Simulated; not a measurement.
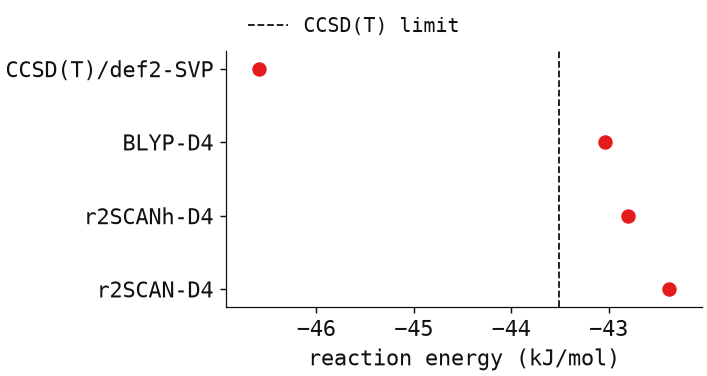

Electronic reaction energy of CH₅AlSSi ([SH][Al]1[CH2][SiH2]1) + HCl (Cl) → CH₄AlClSi ([Cl][Al]1[CH2][SiH2]1) + H₂S (S) (SMILES in brackets) at several levels (functionals in def2-TZVPP unless a basis is named), isolated molecules at PBE0-D4 triple-zeta geometries, minima by their frequencies, no zero-point or thermal terms. The line is frozen-core CCSD(T) at the basis limit (MP2 extrapolated from triple and quadruple zeta, plus CCSD(T) less MP2 in a smaller set). The distance of CCSD(T)/def2-SVP to the limit includes basis error.

### Which level comes closest to the line (CCSD(T) limit), and which misses most?

Closest BLYP-D4 (−43.0 kJ/mol), against −43.5 kJ/mol; farthest CCSD(T)/def2-SVP (−46.6 kJ/mol).

### Give the values.

```csv
level,kJ/mol,less CCSD(T) limit
CCSD(T)/def2-SVP,−46.6,−3.1
BLYP-D4,−43.0,0.5
r2SCANh-D4,−42.8,0.7
r2SCAN-D4,−42.4,1.1
CCSD(T) limit,−43.5,0.0
```
